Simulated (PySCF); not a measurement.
# C4H8O2Si (SMILES CO[SiH2]CC=C=O): what the fields show

```xyz
15

C    -2.3366   -1.2722   -0.0961
O    -1.2656   -0.4368    0.2247
Si   -0.3277    0.4313   -0.7724
C     0.8914    1.2562    0.4327
C     1.6452    0.2386    1.2478
C     2.9107    0.0140    1.1349
O     4.0604   -0.1753    1.0393
H    -3.1097   -0.7239   -0.6391
H    -2.7548   -1.6582    0.8342
H    -2.0040   -2.1079   -0.7157
H     0.3679   -0.4258   -1.7371
H    -1.1071    1.4392   -1.5013
H     0.3637    1.9274    1.1116
H     1.5937    1.8617   -0.1364
H     1.0682   -0.3604    1.9322
```

Geometry: GFN2-xTB.

Computed with wB97X-D/def2-SVPD, SCF density, gas phase in PySCF.

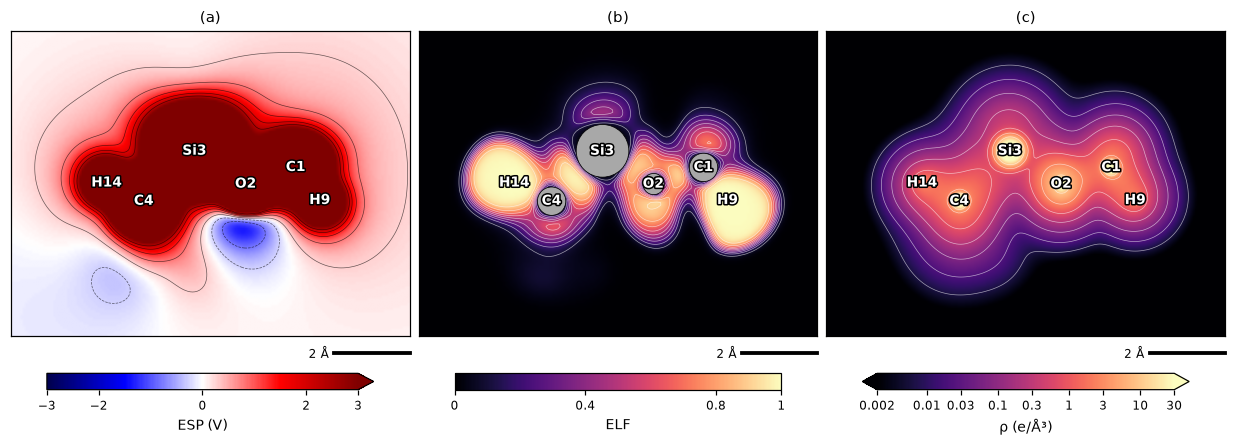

Figure 1. (a) molecular electrostatic potential; (b) ELF; (c) total electron density on the plane of atoms C1, O2 and Si3. Grey discs cover the atomic cores in the ELF map.

Interpret the plot.

Answer.
- The section cuts through C, O, Si and H sites.
- Si–O (1.62 Å): ρ is about 1.2 e/Å³ halfway; the ELF peaks at about 0.85 between the atoms, as expected for a polar covalent bond.
- C–Si (1.90 Å): the density is about 0.95 e/Å³ at the midpoint; the ELF peaks at about 1 between the atoms: a covalent bond.
- C–H (1.09 Å): ρ is about 2 e/Å³ halfway; the ELF climbs to about 1 towards the hydrogen, as it does in any bond to H: a covalent bond by its length.
- The ELF also peaks beside O2, away from the bonds: lone-pair regions.
- In this plane, outside the dense part of the molecule, the potential is most negative (−1.3 V) near O2.

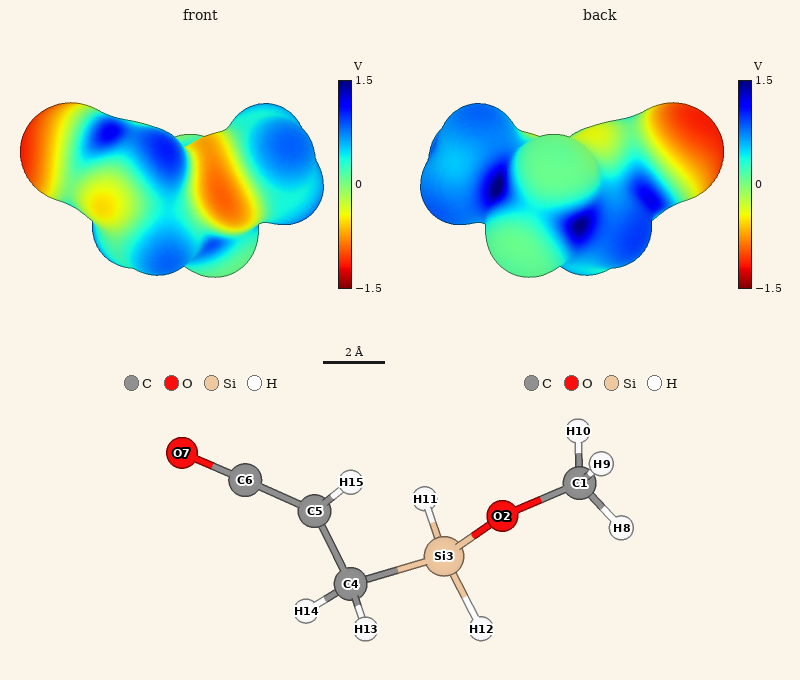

Figure 2. The molecular electrostatic potential painted on the density surface at 0.002 e/bohr³, seen from the front and from behind; the colour scale runs from red (negative) to blue (positive). The bare structure is drawn below in the same view.

Describe the electrostatic potential map.

Answer. The most negative region (about −1.1 V, or −25 kcal/mol for a unit charge) lies over O7, the most positive (about +1.4 V, or +32 kcal/mol for a unit charge) over Si3. O7 is a likely acceptor of a hydrogen bond.

What dipole moment does the calculation give?

Answer. Its dipole moment is 2.72 D.

The TDDFT wB97X-D/def2-SVPD run behind this (15 atoms in its input) took 93 s of wall time on one thread of Arm Neoverse N1, with a peak memory of 0.88 GiB. The host was shared, so the time is rough.
